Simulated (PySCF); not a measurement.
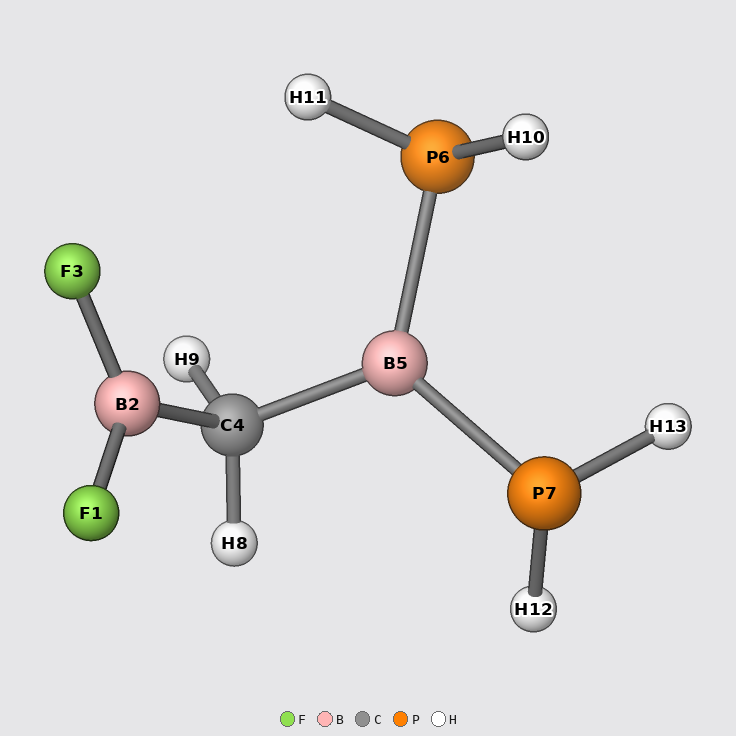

The computed structure is the end point of a GFN2-xTB optimisation. No frequency run is at hand to confirm it as a minimum. Properties computed with B3LYP/pcJ-1 indirect spin-spin coupling, non-relativistic, gas phase (PySCF 2.14.0). Isotopes: 11B, 13C, 19F, 1H, 31P.

Give the spin–spin coupling constants of these pairs, with the number of bonds between them: P6/H10, P6/H11, P7/H13, F1/C4, B2/H8, F3/C4, C4/P7, C4/P6, F1/B5, B2/P7, F3/H8, F3/B5, P7/H11.

```json
{"pair": "P6, H10", "bonds apart": "1", "J (Hz)": "243.1"}
{"pair": "P6, H11", "bonds apart": "1", "J (Hz)": "240.2"}
{"pair": "P7, H13", "bonds apart": "1", "J (Hz)": "245.0"}
{"pair": "F1, C4", "bonds apart": "2", "J (Hz)": "23.4"}
{"pair": "B2, H8", "bonds apart": "2", "J (Hz)": "−9.8"}
{"pair": "F3, C4", "bonds apart": "2", "J (Hz)": "21.5"}
{"pair": "C4, P7", "bonds apart": "2", "J (Hz)": "7.9"}
{"pair": "C4, P6", "bonds apart": "2", "J (Hz)": "4.7"}
{"pair": "F1, B5", "bonds apart": "3", "J (Hz)": "3.6"}
{"pair": "B2, P7", "bonds apart": "3", "J (Hz)": "4.4"}
{"pair": "F3, H8", "bonds apart": "3", "J (Hz)": "17.1"}
{"pair": "F3, B5", "bonds apart": "3", "J (Hz)": "2.6"}
{"pair": "P7, H11", "bonds apart": "3", "J (Hz)": "2.2"}
```

Density functionals are unreliable for couplings to fluorine, so those rows may be far off.

The geometry is semi-empirical. Around B, P such bond lengths and angles can be off by a tenth of an ångström or more and by several degrees, and values that hang on the shape move with them.

Time and hardware: the B3LYP/pcJ-1 indirect spin-spin coupling run behind this (13 atoms in its input) took 2.9 min on one thread of Intel Xeon at 2.5 GHz, with a peak memory of 1 GiB. The host was shared with other jobs.
